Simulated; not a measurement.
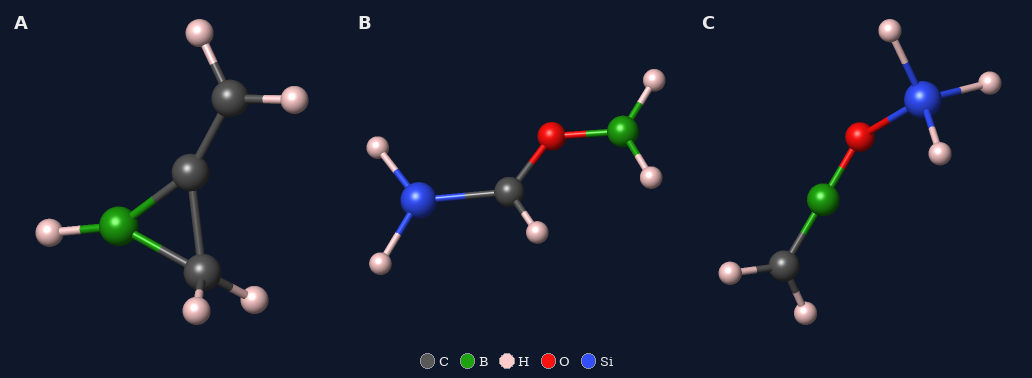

Figure made from data computed with an electronic-structure code.

### Match each picture to its SMILES.
(1) BOC=[SiH2]
(2) C=C1BC1
(3) C=BO[SiH3]

A is (2), B is (1), C is (3).

Run times: 3 timed runs behind this (inputs of 9 atoms) took 21 to 62 s of wall time each, on 2 threads of Arm Neoverse V1 or Arm Neoverse V2. The hosts were shared, so the times are rough. The program was a development build.
